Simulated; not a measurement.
C₃H₁₉AlSi₄

Input file:

```
crystal:
  periodic: [false, false, false]
  atoms:
    - {symbol: Al, position_ang: [-1.076491, -0.309246, -1.026236]}
    - {symbol: C, position_ang: [0.244042, 0.351386, -2.547974]}
    - {symbol: C, position_ang: [-2.486792, 1.018958, -0.783068]}
    - {symbol: C, position_ang: [-1.198400, -2.257444, -1.040873]}
    - {symbol: H, position_ang: [0.505848, 0.305019, -1.037884]}
    - {symbol: Si, position_ang: [0.783823, 0.201129, 0.795361]}
    - {symbol: Si, position_ang: [1.949542, 2.215656, 0.939493]}
    - {symbol: Si, position_ang: [-0.795971, 0.221913, 2.518134]}
    - {symbol: Si, position_ang: [2.223645, -1.602184, 1.127354]}
    - {symbol: H, position_ang: [-0.502673, 0.080530, -3.310070]}
    - {symbol: H, position_ang: [0.430763, 1.421105, -2.647004]}
    - {symbol: H, position_ang: [1.150446, -0.208728, -2.781383]}
    - {symbol: H, position_ang: [-2.079504, 2.026093, -0.659283]}
    - {symbol: H, position_ang: [-3.110912, 0.804670, 0.088476]}
    - {symbol: H, position_ang: [-3.147435, 1.037612, -1.656767]}
    - {symbol: H, position_ang: [-1.860890, -2.594585, -1.845433]}
    - {symbol: H, position_ang: [-1.603930, -2.646568, -0.103185]}
    - {symbol: H, position_ang: [-0.224187, -2.727179, -1.200637]}
    - {symbol: H, position_ang: [1.023993, 3.352373, 0.677367]}
    - {symbol: H, position_ang: [2.556793, 2.402953, 2.285150]}
    - {symbol: H, position_ang: [3.038917, 2.261120, -0.075152]}
    - {symbol: H, position_ang: [-1.765586, -0.895806, 2.348140]}
    - {symbol: H, position_ang: [-1.550522, 1.503784, 2.504901]}
    - {symbol: H, position_ang: [-0.142320, 0.071320, 3.848113]}
    - {symbol: H, position_ang: [3.096799, -1.392004, 2.314651]}
    - {symbol: H, position_ang: [3.097708, -1.789086, -0.064448]}
    - {symbol: H, position_ang: [1.443093, -2.852693, 1.332056]}
basis:
  gaussian: {orbitals: def2-TZVPP}
hamiltonian: {xc: pbe0, dispersion: d4}
output: {orbitals: {seedname: orbitals}}
```

Launched as:

```sh
dft run in.yaml --threads 4 --pin off --events-out ev --progress --plain --max-ram 46080MiB --backend cuda --devices 0, --max-vram 37GiB
```

A transition-state structure; geometry: PBE0-D4/def2-TZVP.

Computed with an electronic-structure code, RKS PBE0-D4/def2-TZVPP.

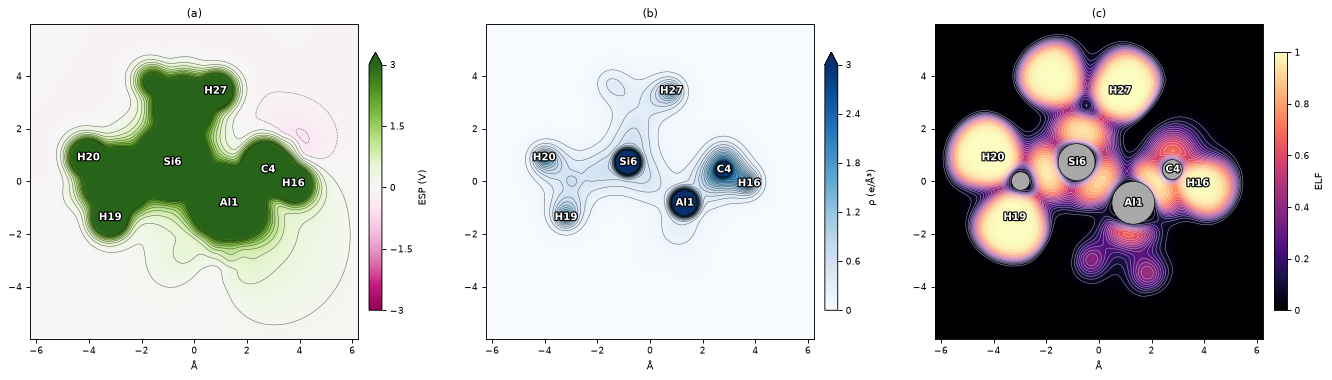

Figure 1. (a) electrostatic potential; (b) total electron density; (c) electron localisation function on the plane of atoms C4, Al1 and Si6. Grey discs cover the atomic cores in the ELF map.

Q: Interpret the plot.

A: The section cuts through Al, C, Si and H sites.
C–Al (1.95 Å): ρ at the midpoint is about 0.72 e/Å³; the ELF peaks at about 0.95 in the valence shell of C, 0.7 Å from its nucleus, and is about 0.85 at the midpoint.
Al–Si (2.65 Å): the density is about 0.35 e/Å³ at the midpoint, with its minimum of 0.27 e/Å³ about 0.9 Å from Al; the ELF peaks at about 0.90 between the atoms, as expected for a covalent bond.
C–H (1.10 Å): ρ is about 1.9 e/Å³ halfway; the ELF climbs to about 1 towards the hydrogen, as it does in any bond to H; a covalent bond by its length.
In this plane, outside the dense part of the molecule, the potential is most negative (−0.5 V) near C4.

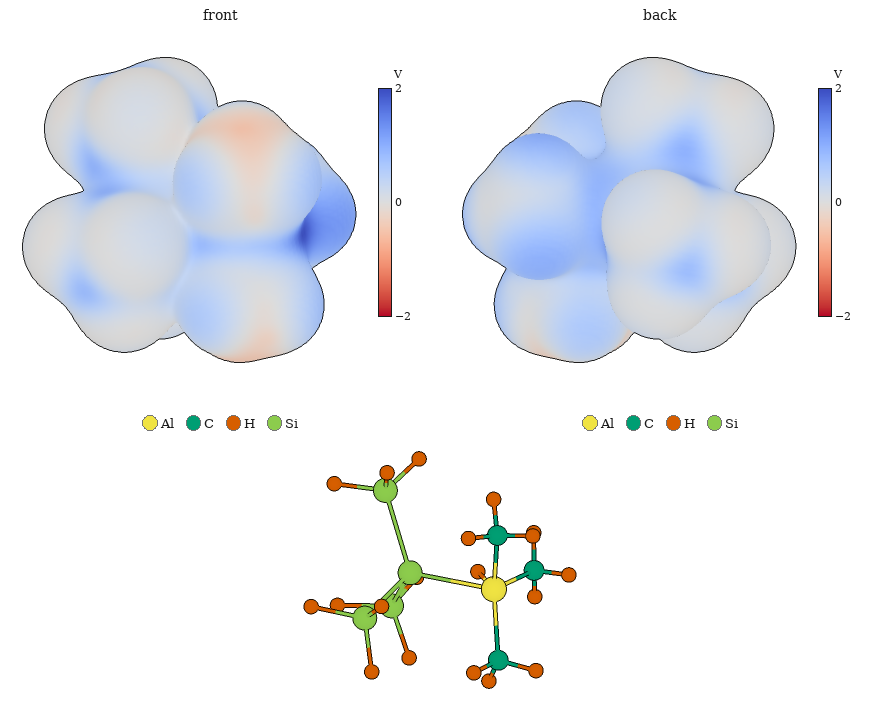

Figure 2. The electrostatic potential painted on the density surface at 0.002 e/bohr³, seen from the front and from behind; red is negative and blue positive. The bare structure is drawn below in the same view.

Q: Where is the surface potential most negative and most positive?

A: The most negative region (about −0.4 V) lies over C3 and C4, the most positive (about +1.6 V) over Al1.

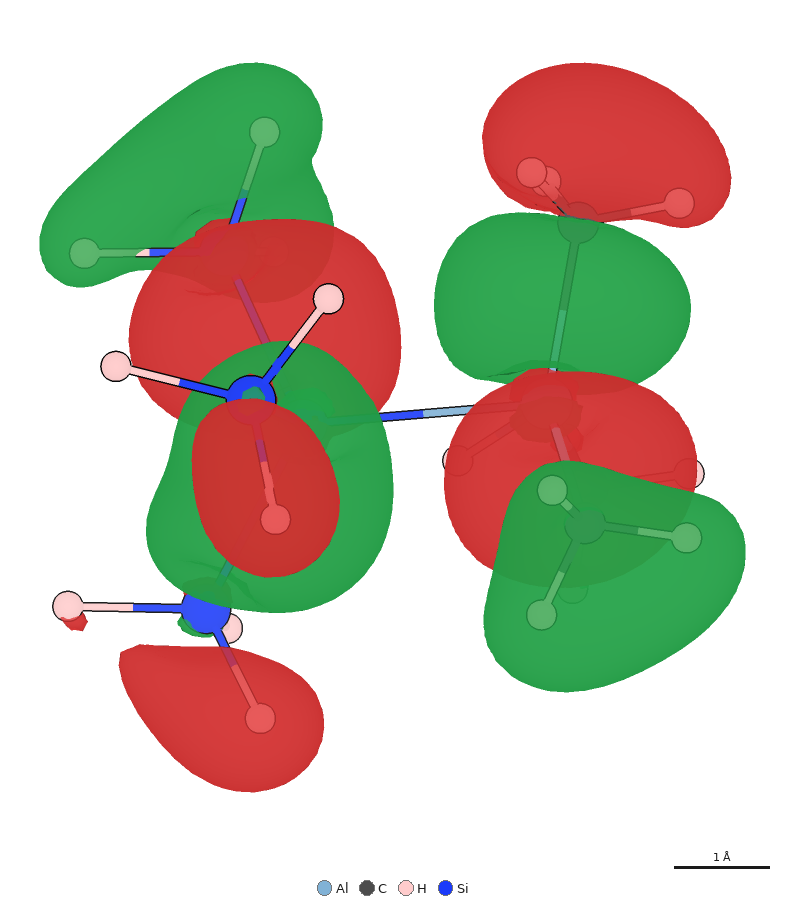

Figure 3. The HOMO−1 at ±0.05 Å⁻³ᐟ² (green and red are the two phases), seen at a tilt.

Q: Where does this orbital lie, and at what energy?

A: Its weight (Hirshfeld) is mainly on C3 (about 20 %), C4 (about 15 %), Si6 (about 15 %), Si9 (about 15 %) and Al1 (about 10 %). Its energy is −7.69 eV.

The PBE0-D4/def2-TZVPP run behind this (27 atoms in its input) took 3.4 s (wall time) on one NVIDIA H100 GPU, with 4 threads of AMD EPYC 7R13. The host and GPU were shared, and the program was a development build.
